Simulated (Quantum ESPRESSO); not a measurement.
## Run report: CoSi$_{2}$, geometry relaxation (part 1 of 2)

- system: CoSi$_{2}$ (3 atoms in the cell)
- method: Kohn-Sham DFT of a periodic cell, PBEsol, GBRV 1.5 PBEsol, no spin polarisation (Quantum ESPRESSO 7.5)

The structure was built on a prototype by a generator; it need not be a known phase.

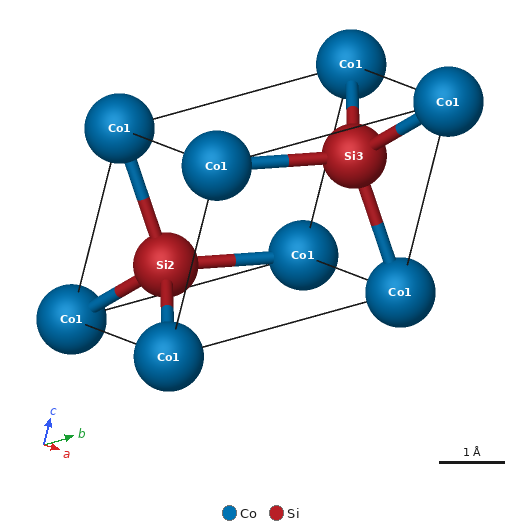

Figure 1. The input geometry (ball-and-stick view of the cell of the calculation, seen slightly off an axis; atoms are numbered from 1 in the order of the input).

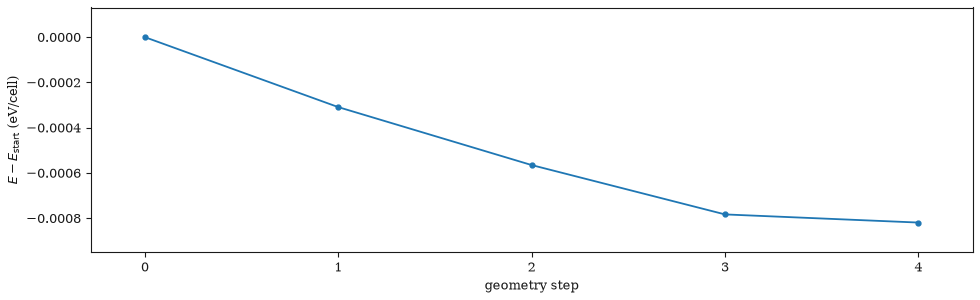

Figure 2. Progress of the relaxation, step by step (steps are counted from 0). The energy falls by 0.8 meV per cell of the calculation in 4 geometry steps. The largest force component goes from 0.092 to under 0.0001 eV/Å. The largest moves, 0.009 Å, are those of Si2 and Si3. Co stays in place. The cell doesn't change. Among the contacts that change: Co1–Si2 2.318 → 2.327 Å. The space group stays R-3m (No. 166). (Atoms are counted from 1 in the order of the input.)

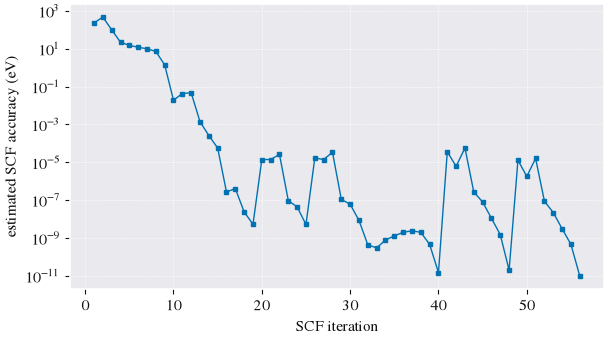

Figure 3. Convergence of the self-consistent field: estimated SCF accuracy against the iteration. The field takes 56 iterations in all.

These pictures come from the run below.

## Input
```
&CONTROL
  calculation = 'relax'
  prefix = 'pwscf'
  outdir = './tmp'
  pseudo_dir = './pseudo'
  tprnfor = .true.
  disk_io = 'low'
  nstep = 40
  forc_conv_thr = 0.0004
  etot_conv_thr = 1d-05
/
&SYSTEM
  ibrav = 0
  nat = 3
  ntyp = 2
  ecutwfc = 56
  ecutrho = 448
  nbnd = 19
  occupations = 'smearing'
  smearing = 'mp'
  degauss = 0.00734986
/
&ELECTRONS
  conv_thr = 6d-10
  electron_maxstep = 120
  mixing_beta = 0.5
/
&IONS
  ion_dynamics = 'bfgs'
/
ATOMIC_SPECIES
Co    58.9332 co_pbesol_v1.2.uspp.F.UPF
Si    28.0850 si_pbesol_v1.uspp.F.UPF
CELL_PARAMETERS angstrom
   2.2073798496    0.0000000000    3.0910414271
  -1.1036899248    1.9116470255    3.0910414271
  -1.1036899248   -1.9116470255    3.0910414271
ATOMIC_POSITIONS crystal
Co     0.0000000000    0.0000000000    0.0000000000
Si     0.2500000000    0.2500000000    0.2500000000
Si     0.7500000000    0.7500000000    0.7500000000
K_POINTS automatic
16 16 16 0 0 0
```

Command:
```bash
OMP_NUM_THREADS=1 pw.x -in pw.in > pw.out
```

## What the program printed
```
This program is part of the open-source Quantum ESPRESSO suite
     for quantum simulation of materials; please cite
         "P. Giannozzi et al., J. Phys.:Condens. Matter 21 395502 (2009);
         "P. Giannozzi et al., J. Phys.:Condens. Matter 29 465901 (2017);
         "P. Giannozzi et al., J. Chem. Phys. 152 154105 (2020);
          URL
     in publications or presentations arising from this work. More details at

     Message from routine setup:
     using ibrav=0 with symmetry is DISCOURAGED, use correct ibrav instead

     G-vector sticks info
     --------------------
     sticks:   dense  smooth     PW     G-vecs:    dense   smooth      PW
     Sum        1601     801    253                42321    14943    2721

     Using Slab Decomposition

     bravais-lattice index     =            0
     lattice parameter (alat)  =       7.1777  a.u.
     unit-cell volume          =     264.0629 (a.u.)^3
     number of atoms/cell      =            3
     number of atomic types    =            2
     number of electrons       =        25.00
     number of Kohn-Sham states=           19
     kinetic-energy cutoff     =      56.0000  Ry
     charge density cutoff     =     448.0000  Ry
     scf convergence threshold =      6.0E-10
     mixing beta               =       0.5000
     number of iterations used =            8  plain     mixing
     energy convergence thresh.=      1.0E-05
     force convergence thresh. =      4.0E-04
     Exchange-correlation= SLA  PW   PSX  PSC
                           (   1   4  10   8   0   0   0)
     nstep                     =           40

     celldm(1)=   7.177742  celldm(2)=   0.000000  celldm(3)=   0.000000
     celldm(4)=   0.000000  celldm(5)=   0.000000  celldm(6)=   0.000000

     crystal axes: (cart. coord. in units of alat)
               a(1) = (   0.581150   0.000000   0.813797 )
               a(2) = (  -0.290575   0.503291   0.813797 )
               a(3) = (  -0.290575  -0.503291   0.813797 )

     reciprocal axes: (cart. coord. in units 2 pi/alat)
               b(1) = (  1.147151  0.000000  0.409603 )
               b(2) = ( -0.573576  0.993462  0.409603 )
               b(3) = ( -0.573576 -0.993462  0.409603 )

     PseudoPot. # 1 for Co read from file:
     co_pbesol_v1.2.uspp.F.UPF
     Pseudo is Ultrasoft + core correction, Zval = 17.0
     Generated by new atomic code, or converted to UPF format
     Using radial grid of  863 points,  6 beta functions with:
                l(1) =   0
                l(2) =   0
                l(3) =   1
                l(4) =   1
                l(5) =   2
                l(6) =   2
     Q(r) pseudized with  8 coefficients,  rinner =    1.200   1.200   1.200
                                                       1.200   1.200

     PseudoPot. # 2 for Si read from file:
     si_pbesol_v1.uspp.F.UPF
     Pseudo is Ultrasoft + core correction, Zval =  4.0
     Generated by new atomic code, or converted to UPF format
     Using radial grid of  899 points,  6 beta functions with:
                l(1) =   0
                l(2) =   0
                l(3) =   1
                l(4) =   1
                l(5) =   2
                l(6) =   2
     Q(r) pseudized with  8 coefficients,  rinner =    0.900   0.900   0.900
                                                       0.900   0.900

     atomic species   valence    mass     pseudopotential
     Co               17.00    58.93320     Co( 1.00)
     Si                4.00    28.08500     Si( 1.00)

     12 Sym. Ops., with inversion, found

   Cartesian axes

     site n.     atom                  positions (alat units)
         1        Co     tau(   1) = (   0.0000000   0.0000000   0.0000000  )
         2        Si     tau(   2) = (   0.0000000   0.0000000   0.6103474  )
         3        Si     tau(   3) = (   0.0000000   0.0000000   1.8310423  )

     number of k points=   417  Methfessel-Paxton smearing, width (Ry)=  0.0073

     Number of k-points >= 100: set verbosity='high' to print them.

     Dense  grid:    42321 G-vectors     FFT dimensions: (  50,  50,  50)

     Smooth grid:    14943 G-vectors     FFT dimensions: (  36,  36,  36)

     Check: negative core charge=   -0.000010

     Initial potential from superposition of free atoms

     starting charge      23.9987, renormalised to      25.0000
     Starting wfcs are   21 randomized atomic wfcs

     Self-consistent Calculation

     iteration #  1     ecut=    56.00 Ry     beta= 0.50
     Davidson diagonalization with overlap
     ethr =  1.00E-02,  avg # of iterations =  4.2

     total energy              =    -307.36777788 Ry
     estimated scf accuracy    <      16.72845097 Ry

     iteration #  2     ecut=    56.00 Ry     beta= 0.50
     Davidson diagonalization with overlap
     ethr =  1.00E-02,  avg # of iterations =  3.0

     total energy              =    -316.86049267 Ry
     estimated scf accuracy    <      34.57955821 Ry

     iteration #  3     ecut=    56.00 Ry     beta= 0.50
     Davidson diagonalization with overlap
     ethr =  1.00E-02,  avg # of iterations =  2.0

     total energy              =    -317.45144357 Ry
     estimated scf accuracy    <       7.37142969 Ry

     iteration #  4     ecut=    56.00 Ry     beta= 0.50
     Davidson diagonalization with overlap
     ethr =  1.00E-02,  avg # of iterations =  1.7

     total energy              =    -317.70614753 Ry
     estimated scf accuracy    <       1.64754693 Ry

     iteration #  5     ecut=    56.00 Ry     beta= 0.50
     Davidson diagonalization with overlap
     ethr =  6.59E-03,  avg # of iterations =  1.0

     total energy              =    -317.25921365 Ry
     estimated scf accuracy    <       1.08826824 Ry

     iteration #  6     ecut=    56.00 Ry     beta= 0.50
     Davidson diagonalization with overlap
     ethr =  4.35E-03,  avg # of iterations =  1.8

     total energy              =    -317.58327459 Ry
     estimated scf accuracy    <       0.85195725 Ry

     iteration #  7     ecut=    56.00 Ry     beta= 0.50
     Davidson diagonalization with overlap
     ethr =  3.41E-03,  avg # of iterations =  1.0

     total energy              =    -317.56435606 Ry
     estimated scf accuracy    <       0.72815419 Ry

     iteration #  8     ecut=    56.00 Ry     beta= 0.50
     Davidson diagonalization with overlap
     ethr =  2.91E-03,  avg # of iterations =  1.0

     total energy              =    -317.51033247 Ry
     estimated scf accuracy    <       0.53148246 Ry

     iteration #  9     ecut=    56.00 Ry     beta= 0.50
     Davidson diagonalization with overlap
     ethr =  2.13E-03,  avg # of iterations =  1.0

     total energy              =    -317.50517291 Ry
     estimated scf accuracy    <       0.10124044 Ry

     iteration # 10     ecut=    56.00 Ry     beta= 0.50
     Davidson diagonalization with overlap
     ethr =  4.05E-04,  avg # of iterations =  1.4

     total energy              =    -317.51567668 Ry
     estimated scf accuracy    <       0.00136564 Ry

     iteration # 11     ecut=    56.00 Ry     beta= 0.50
     Davidson diagonalization with overlap
     ethr =  5.46E-06,  avg # of iterations =  3.8

     total energy              =    -317.51589761 Ry
     estimated scf accuracy    <       0.00313743 Ry

     iteration # 12     ecut=    56.00 Ry     beta= 0.50
     Davidson diagonalization with overlap
     ethr =  5.46E-06,  avg # of iterations =  1.0

     total energy              =    -317.51533146 Ry
     estimated scf accuracy    <       0.00343621 Ry

     iteration # 13     ecut=    56.00 Ry     beta= 0.50
     Davidson diagonalization with overlap
     ethr =  5.46E-06,  avg # of iterations =  1.0

     total energy              =    -317.51553075 Ry
     estimated scf accuracy    <       0.00010063 Ry

     iteration # 14     ecut=    56.00 Ry     beta= 0.50
     Davidson diagonalization with overlap
     ethr =  4.03E-07,  avg # of iterations =  1.9

     total energy              =    -317.51553588 Ry
     estimated scf accuracy    <       0.00001906 Ry

     iteration # 15     ecut=    56.00 Ry     beta= 0.50
     Davidson diagonalization with overlap
     ethr =  7.62E-08,  avg # of iterations =  1.7

     total energy              =    -317.51553573 Ry
     estimated scf accuracy    <       0.00000420 Ry

     iteration # 16     ecut=    56.00 Ry     beta= 0.50
     Davidson diagonalization with overlap
     ethr =  1.68E-08,  avg # of iterations =  2.0

     total energy              =    -317.51553624 Ry
     estimated scf accuracy    <       0.00000002 Ry

     iteration # 17     ecut=    56.00 Ry     beta= 0.50
     Davidson diagonalization with overlap
     ethr =  9.62E-11,  avg # of iterations =  5.3

     total energy              =    -317.51553628 Ry
     estimated scf accuracy    <       0.00000003 Ry

     iteration # 18     ecut=    56.00 Ry     beta= 0.50
     Davidson diagonalization with overlap
     ethr =  9.62E-11,  avg # of iterations =  1.0

     total energy              =    -317.51553628 Ry
     estimated scf accuracy    <          1.8E-09 Ry

     iteration # 19     ecut=    56.00 Ry     beta= 0.50
     Davidson diagonalization with overlap
     ethr =  7.12E-12,  avg # of iterations =  2.0

     End of self-consistent calculation

     Number of k-points >= 100: set verbosity='high' to print the bands.

     the Fermi energy is    12.3703 ev

!    total energy              =    -317.51553628 Ry
     estimated scf accuracy    <          3.9E-10 Ry
     smearing contrib. (-TS)   =      -0.00001417 Ry
     internal energy E=F+TS    =    -317.51552211 Ry

     The total energy is F=E-TS. E is the sum of the following terms:
     one-electron contribution =    -239.49501403 Ry
     hartree contribution      =     132.46512426 Ry
     xc contribution           =     -41.13300139 Ry
     ewald contribution        =    -169.35263095 Ry

     convergence has been achieved in  19 iterations

     Forces acting on atoms (cartesian axes, Ry/au):

     atom    1 type  1   force =     0.00000000    0.00000000    0.00000000
     atom    2 type  2   force =     0.00000000    0.00000000    0.00356353
     atom    3 type  2   force =    -0.00000000   -0.00000000   -0.00356353

     Total force =     0.005040     Total SCF correction =     0.000000

     BFGS Geometry Optimization
     Energy error            =      2.5E-05 Ry
     Gradient error          =      3.6E-03 Ry/Bohr

     number of scf cycles    =   1
     number of bfgs steps    =   0

     energy             new  =    -317.5155362830 Ry

     new trust radius        =       0.0035635319 bohr
     new conv_thr            =       0.0000000006 Ry

ATOMIC_POSITIONS (crystal)
Co               0.0000000000       -0.0000000000       -0.0000000000
Si               0.2502033554        0.2502033554        0.2502033554
Si               0.7497966446        0.7497966446        0.7497966446

     NEW-OLD atomic charge density approx. for the potential

     Check: negative core charge=   -0.000010

     Self-consistent Calculation

     iteration #  1     ecut=    56.00 Ry     beta= 0.50
     Davidson diagonalization with overlap
     ethr =  1.00E-06,  avg # of iterations =  2.0

     Threshold (ethr) on eigenvalues was too large:
     Diagonalizing with lowered threshold

     Davidson diagonalization with overlap
     ethr =  3.55E-09,  avg # of iterations =  3.9

     total energy              =    -317.51555881 Ry
     estimated scf accuracy    <       0.00000103 Ry

     iteration #  2     ecut=    56.00 Ry     beta= 0.50
     Davidson diagonalization with overlap
     ethr =  4.11E-09,  avg # of iterations =  2.0

     total energy              =    -317.51555867 Ry
     estimated scf accuracy    <       0.00000106 Ry

     iteration #  3     ecut=    56.00 Ry     beta= 0.50
     Davidson diagonalization with overlap
     ethr =  4.11E-09,  avg # of iterations =  2.0

     total energy              =    -317.51555883 Ry
     estimated scf accuracy    <       0.00000189 Ry

     iteration #  4     ecut=    56.00 Ry     beta= 0.50
     Davidson diagonalization with overlap
     ethr =  4.11E-09,  avg # of iterations =  1.0

     total energy              =    -317.51555899 Ry
     estimated scf accuracy    <          6.9E-09 Ry

     iteration #  5     ecut=    56.00 Ry     beta= 0.50
     Davidson diagonalization with overlap
     ethr =  2.77E-11,  avg # of iterations =  3.3

     total energy              =    -317.51555899 Ry
     estimated scf accuracy    <          3.2E-09 Ry

     iteration #  6     ecut=    56.00 Ry     beta= 0.50
     Davidson diagonalization with overlap
     ethr =  1.30E-11,  avg # of iterations =  1.0

     End of self-consistent calculation

     Number of k-points >= 100: set verbosity='high' to print the bands.

     the Fermi energy is    12.3704 ev

!    total energy              =    -317.51555899 Ry
     estimated scf accuracy    <          3.8E-10 Ry
     smearing contrib. (-TS)   =      -0.00001254 Ry
     internal energy E=F+TS    =    -317.51554645 Ry

     The total energy is F=E-TS. E is the sum of the following terms:
     one-electron contribution =    -239.49306695 Ry
     hartree contribution      =     132.46413469 Ry
     xc contribution           =     -41.13295137 Ry
     ewald contribution        =    -169.35366283 Ry

     convergence has been achieved in   6 iterations

     Forces acting on atoms (cartesian axes, Ry/au):

     atom    1 type  1   force =    -0.00000000    0.00000000    0.00000000
     atom    2 type  2   force =    -0.00000000   -0.00000000    0.00280864
     atom    3 type  2   force =    -0.00000000    0.00000000   -0.00280864

     Total force =     0.003972     Total SCF correction =     0.000001
     Energy error            =      2.3E-05 Ry
     Gradient error          =      2.8E-03 Ry/Bohr

     number of scf cycles    =   2
     number of bfgs steps    =   1

     energy             old  =    -317.5155362830 Ry
     energy             new  =    -317.5155589905 Ry

     CASE: energy            _new < energy            _old

     new trust radius        =       0.0039198851 bohr
     new conv_thr            =            1.4E-11 Ry

ATOMIC_POSITIONS (crystal)
Co              -0.0000000000        0.0000000000       -0.0000000000
Si               0.2504270463        0.2504270463        0.2504270463
Si               0.7495729537        0.7495729537        0.7495729537

     NEW-OLD atomic charge density approx. for the potential

     Check: negative core charge=   -0.000010

     Self-consistent Calculation
```

Timing: the PBEsol relaxation behind this (3 atoms in its input) took 26 min of wall time on one thread of AMD EPYC 7R43 (Zen 3). The host was shared with other jobs.
